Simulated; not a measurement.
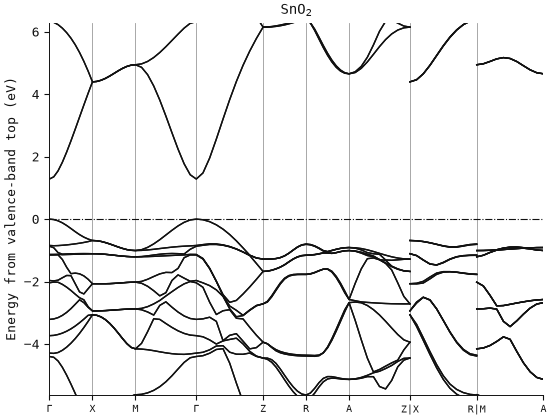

Band structure. Energies are counted from the top of the valence band.

**Which Bravais lattice do the labels of the path belong to?**

A primitive tetragonal lattice: the path Γ–X–M–Γ–Z–R–A–Z|X–R|M–A runs through the special points of its Brillouin zone.

Input of the run:

```
crystal:
  lattice:
    - [4.8064879623, 0.0, 0.0]
    - [0.0, 4.8064879623, 0.0]
    - [0.0, 0.0, 3.0954025303]
  atoms:
    - { symbol: Sn, position: [0.0, 0.0, 0.0] }
    - { symbol: Sn, position: [0.5, 0.5, 0.5] }
    - { symbol: O, position: [0.30496, 0.30496, 0.0] }
    - { symbol: O, position: [0.80496, 0.19504, 0.5] }
    - { symbol: O, position: [0.19504, 0.80496, 0.5] }
    - { symbol: O, position: [0.69504, 0.69504, 0.0] }
basis:
  ecutwfc: 420
  ecutrho_ratio: 4
kpoints:
  mp_grid: { grid: [6, 6, 8] }
  band_path:
    path:
      - [[0.0, 0.0, 0.0], [0.0, 0.5, 0.0], [0.5, 0.5, 0.0], [0.0, 0.0, 0.0], [0.0, 0.0, 0.5], [0.0, 0.5, 0.5], [0.5, 0.5, 0.5], [0.0, 0.0, 0.5]]
      - [[0.0, 0.5, 0.0], [0.0, 0.5, 0.5]]
      - [[0.5, 0.5, 0.0], [0.5, 0.5, 0.5]]
    npoints: 10
hamiltonian:
  xc: pbesol
scf:
  occupations: { method: gaussian, width: 0.05 }
output:
  forces: true
  stress: true
  eigenvalues: true
  populations: true
  eigenstates:
    nscf_kmesh: { grid: [8, 8, 12] }
    de_dk: true
    e_range: [-2.5, 3.777725455088]
  write_density: true
  write_potential: true
  elf: true
  volumetric_format: npy
magnetization:
  noncollinear: true
  spin_orbit: true
```

Command:
```bash
dft run input.yaml --threads 8 --pin off --max-ram 15360MiB --backend cpu --events-out ev --progress --plain --runs-dir out
```

**Metal, semiconductor or insulator, and what is the gap?**

A semiconductor. The gap along this path is 1.28 eV and direct: both edges lie at Γ.

**What are the direct gaps at Γ, A and X?**

The direct gaps are 1.28 eV at Γ, 5.56 eV at A and 5.08 eV at X.

The cell is at 6 GPa in this functional.

The PBEsol single point with spin-orbit coupling behind this (6 atoms in its input) took 48 s on 8 threads of Intel Xeon at 2.5 GHz (Skylake/Cascade Lake), with a peak memory of 1.3 GiB. The host was shared, so the time is rough. The program was a development build.
